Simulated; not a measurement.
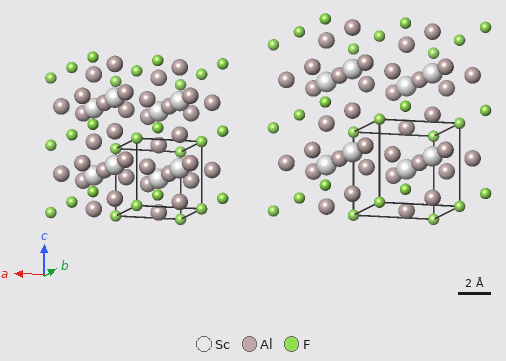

Two geometries of crystalline ScAl3F (a generated structure, set up in Pm-3m) (coarse preliminary run), drawn at one scale. One is the start of a relaxation, the other its converged end. A ball-and-stick model of the cell of the calculation, repeated 2 × 2 × 2 with one cell outlined, seen from a free direction.

Method: DFT PBE, scalar-relativistic, plane waves, PAW. (plane-wave cutoff 420 eV; k-point mesh 4 × 4 × 4; occupations gaussian; smearing width 0.1 eV; collinear spin; cell and atoms relaxed; force threshold 0.04 eV/Å; at most 70 steps)

Which geometry has the lower energy?

Answer. The right one is the relaxed one. The atoms keep their places relative to the cell (all moves are under 0.005 Å). Cell: a = b = c 4.393 → 5.424 Å (+23.5 %). Volume +88.2 %. Some distances before and after: Al–Sc 2.196 → 2.712 Å. The space group stays Pm-3m (No. 221). Over 7 accepted moves (9 points after the start) the energy falls by 1009 meV per atom. All forces vanish by symmetry, so only the cell relaxes. The pressure goes from 33.50 to 0.25 GPa. The SCF was repeated twice at an unchanged geometry on a basis and grid sized afresh for the cell, which shifted the energy by 115 meV per atom at most. The program noted that the starting moments weren't kept. The run may lie on a higher electronic state than the lowest, so the end point isn't shown to be the ground-state structure.

Time and hardware: the PBE cell relaxation behind this (5 atoms in its input) took 73 s (wall time) on one thread of Intel Xeon at 2.7 GHz, with a peak memory of 0.46 GiB. Command: `dft run input.yaml --threads 1 --pin off --max-ram 2560MiB --backend cpu --events-out ev --progress --plain --runs-dir out`. The host was shared with other jobs. The program was a development build.
